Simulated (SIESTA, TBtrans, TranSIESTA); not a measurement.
# Transport through two Mo(100) faces with their outer planes 2.6 Å apart, first of a series

How does the conductance change along a series of junctions, the first being two Mo(100) faces with their outer planes 2.6 Å apart? The current runs along the third cell vector; the first and last atoms are layers of the leads.

Main program and level: SIESTA 5.4.2, TranSIESTA 5.4.2 and TBtrans 5.4.2; PBE, numerical atomic orbitals (SZP), PseudoDojo norm-conserving files converted to PSML; Green functions with half-infinite leads, in the first sound run; inputs show where later runs differ.

**1. Set-up**

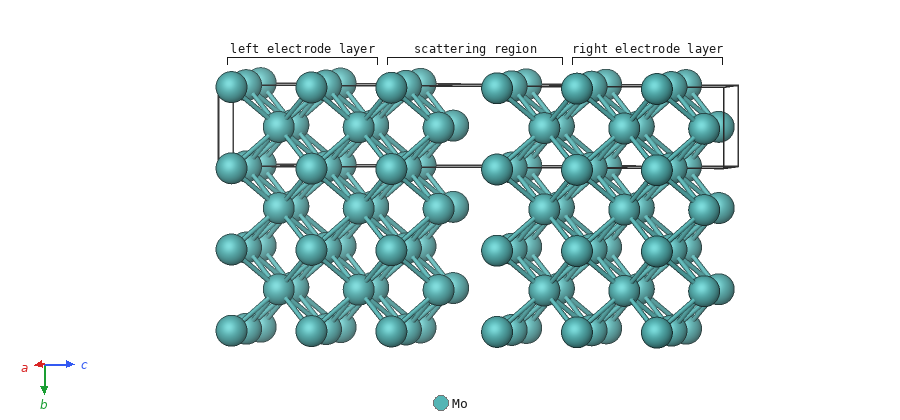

The cell as given, from the side, with the c axis across the page (molybdenum teal). 2×3×1 cells are drawn. Some periodic images of atoms are drawn too.

The cell holds 12 atoms: 12 Mo. Cell: a = 3.160 Å, b = 3.160 Å, c = 19.980 Å, α = 90.0°, β = 90.0°, γ = 90.0°. Regions: left electrode layer, 4 atoms (4 Mo); scattering region, 4 atoms (4 Mo); right electrode layer, 4 atoms (4 Mo). The structure's axis is c.

As a file:

```
Mo
1.0
     3.16000    0.00000    0.00000
     0.00000    3.16000    0.00000
     0.00000    0.00000   19.98000
Mo
12
Direct
  0.00000 0.00000 0.03954
  0.50000 0.50000 0.11862
  0.00000 0.00000 0.19770
  0.50000 0.50000 0.27678
  0.00000 0.00000 0.35586
  0.50000 0.50000 0.43493
  0.00000 0.00000 0.56507
  0.50000 0.50000 0.64414
  0.00000 0.00000 0.72322
  0.50000 0.50000 0.80230
  0.00000 0.00000 0.88138
  0.50000 0.50000 0.96046
```

**2. Bulk run of the lead**

The half-infinite leads enter through self-energies, which come from the Hamiltonian of one bulk principal layer. This run also gives the lead's Fermi level, to which the junction is matched.

The input, ELEC.fdf:

```
SystemLabel ELEC
NumberOfAtoms 4
NumberOfSpecies 1
%block ChemicalSpeciesLabel
  1 42 Mo
%endblock ChemicalSpeciesLabel
LatticeConstant 1.0 Ang
%block LatticeVectors
  3.160000 0.000000 0.000000
  0.000000 3.160000 0.000000
  0.000000 0.000000 6.320000
%endblock LatticeVectors
AtomicCoordinatesFormat Ang
%block AtomicCoordinatesAndAtomicSpecies
  0.000000 0.000000 0.790000 1
  1.580000 1.580000 2.370000 1
  0.000000 0.000000 3.950000 1
  1.580000 1.580000 5.530000 1
%endblock AtomicCoordinatesAndAtomicSpecies
XC.Functional GGA
XC.Authors PBE
PAO.BasisSize SZP
PAO.EnergyShift 0.01 Ry
PAO.SplitNorm 0.15
Mesh.Cutoff 300 Ry
ElectronicTemperature 300 K
Spin non-polarized
MaxSCFIterations 200
SCF.MustConverge true
SCF.DM.Tolerance 0.0001
SCF.H.Tolerance 0.001 eV
SCF.Mixer.Method Pulay
SCF.Mixer.Weight 0.05
SCF.Mixer.History 10
WriteMullikenPop 1
%block kgrid.MonkhorstPack
  8 0 0 0.0
  0 8 0 0.0
  0 0 16 0.0
%endblock kgrid.MonkhorstPack
Diag.ParallelOverK true
TS.HS.Save true
TS.DE.Save true
```

Started as:

```
OMP_NUM_THREADS=1 mpirun -n 4 siesta ELEC.fdf > s0.lead.out
```

The program printed:

```text
[set-up: chosen lines alone; mixer, timer, moment and ruler lines and repeats of a warning are left out throughout]
                           *  WELCOME TO SIESTA  *
reinit: Reading from file ELEC.fdf
reinit: System Label: ELEC
Semicore shell(s) with  8 electrons included in the valence for Mo
%block PAO.Basis                 # Define Basis set
# WARNING: This information might be incomplete!
Mo                    5                    # Species label, number of l-shells
 n=4   0   1                         # n, l, Nzeta
   2.931
   1.000
 n=5   0   1                         # n, l, Nzeta
   7.780
   1.000
 n=4   1   1                         # n, l, Nzeta
   3.346
   1.000
 n=5   1   1                         # n, l, Nzeta
   7.780
   1.000
 n=4   2   1                         # n, l, Nzeta
   5.681
   1.000
%endblock PAO.Basis
siesta: System type = bulk
initatomlists: Number of atoms, orbitals, and projectors:      4    52    72
redata: Spin configuration                          = none
redata: Mesh Cutoff                                 =   300.0000 Ry
redata: Max. number of SCF Iter                     =      200
Total number of electrons:    56.000000
siesta: k-grid: Number of k-points = 552
Attempting to read DM from file... Failed...
InitMesh: MESH = 36 x 36 x 72 = 93312
InitMesh: Mesh cutoff (required, used) =   300.000   358.701 Ry
[...]
iscf     Eharris(eV)        E_KS(eV)     FreeEng(eV)     dDmax    Ef(eV) dHmax(eV)
   scf:    1    -7622.793009    -7643.220200    -7643.225388  0.489758 -1.739717  5.415611
   scf:    2    -7643.776224    -7643.499543    -7643.504754  0.021389 -1.863753  5.048302
   scf:    3    -7646.820496    -7645.512322    -7645.518805  0.259410 -3.453815  0.261135
   scf:    4    -7645.330957    -7645.442350    -7645.450593  0.054955 -3.098736  0.965065
   scf:    5    -7645.559433    -7645.504652    -7645.511897  0.023420 -3.261132  0.429904
   scf:    6    -7645.531029    -7645.520166    -7645.526709  0.019283 -3.399554  0.004260
   scf:    7    -7645.520165    -7645.520166    -7645.526711  0.000113 -3.398687  0.001691
   scf:    8    -7645.520165    -7645.520165    -7645.526711  0.000045 -3.398330  0.000640
SCF Convergence by DM+H criterion
max |DM_out - DM_in|         :     0.0000446539
max |H_out - H_in|      (eV) :     0.0006397804
SCF cycle converged after 8 iterations
[...]
siesta: E_KS(eV) =            -7645.5202
[...]
Max    0.000000    constrained
[...]
siesta: Final energy (eV):
siesta:  Band Struct. =   -1597.482496
siesta:       Kinetic =    2413.613984
siesta:       Hartree =     966.746283
siesta:         Edftu =       0.000000
siesta:       Eso     =       0.000000
siesta:    Ext. field =       0.000000
siesta:         Exch. =   -1033.796579
siesta:         Corr. =     -86.325332
siesta:     Bulk bias =       0.000000
siesta:   Exch.-corr. =   -1120.121911
siesta:  Ion-electron =   -4782.543359
siesta:       Ion-ion =   -5123.215161
siesta:       Ekinion =       0.000000
siesta: D3 dispersion =       0.000000
siesta:         Total =   -7645.520165
siesta:         Fermi =      -3.398330
[...]
WARNING: BASIS_ENTHALPY and BASIS_HARRIS_ENTHALPY files are deprecated. They will be removed in future releases.
[...]
Mulliken Atomic Populations:
Atom #   charge [q] valence [e]  Species
     1    -0.000000   14.000000  Mo
     2     0.000000   14.000000  Mo
     3    -0.000000   14.000000  Mo
     4     0.000000   14.000000  Mo
--------------------
 Total    -0.000000
[...]
Job completed
Job completed
```

It took 16 s on 4 MPI ranks of Intel Xeon at 2.70GHz, shared host; peak memory 0.73 GiB.

Numbers from this step:

```
free energy                                    : -7645.5267 eV
Fermi energy                                   : -3.398 eV
orbitals                                       : 52
largest coupling past the next principal layer : 4.31e-7 eV
```

SIESTA lists orbital radii in bohr. The longest on the lead's atoms, 7.78 bohr, is 4.12 Å, so two such orbitals overlap up to 8.23 Å; the nearest atoms of layers two apart are 8.21 Å apart. The projectors of the pseudopotentials let the Hamiltonian reach a little farther than the overlap.

The open system couples each principal layer to its neighbours alone. The stored Hamiltonian's elements past the next layer are 4.3e-7 eV at most, small enough to leave out.

[end of part 1 of 4]

[Logs are printed without paths, hosts, clocks, repeated set-up lines and the standing remarks that a program may print on its own settings, such as how far it seeks lower states.]

[Hosts, paths, dates, database ids (printed as entryN), source tags and the programs' standing remarks are cut or masked in the printed files.]

[The hand estimate by Mott's formula is printed only where it lies within 25 % of the full integral.]
